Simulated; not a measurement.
# States layer by layer in Sr/Mo(100)

The density of states of Sr/Mo(100), projected onto the atoms of each layer (PBE, 5 × 5 k-points in the plane). Symbols along the top name the layers, the dashed line is the Fermi level. The brightest or darkest 1 % of values share one colour.

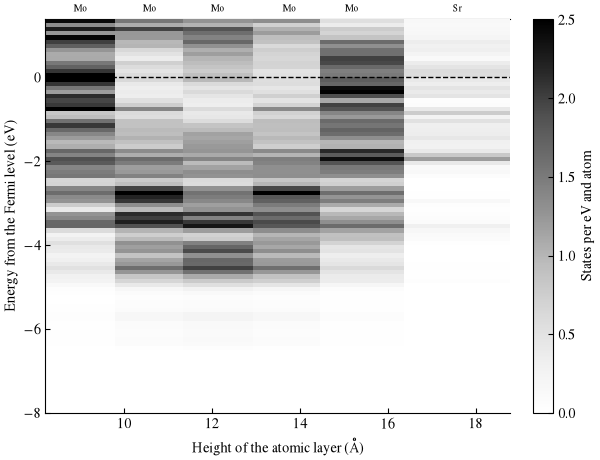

The filled Sr states in this window gather around −1.7 eV: 55 % of them lie within 0.75 eV of it. Within 1 eV of the Fermi level the Mo layer at 9.0 Å has the most states, 1.85 per eV and atom, and the Sr layer at 17.6 Å the fewest, 0.36. There is one Sr atom to 19.8 Å² of surface. Sr sits on the upper face alone, in hollows; whether it would rather sit elsewhere isn't told here. The lower face is bare. Only some of the empty bands were computed, so the map stops below the last of them and may lack states near its top.

Cost of the run (relaxation of atoms and DOS, PBE, SrMo10, 22 atoms, k-mesh 5×5×1, cutoff 420 eV): 4.6 min of wall time on 4 threads of Arm Neoverse V2, shared host.
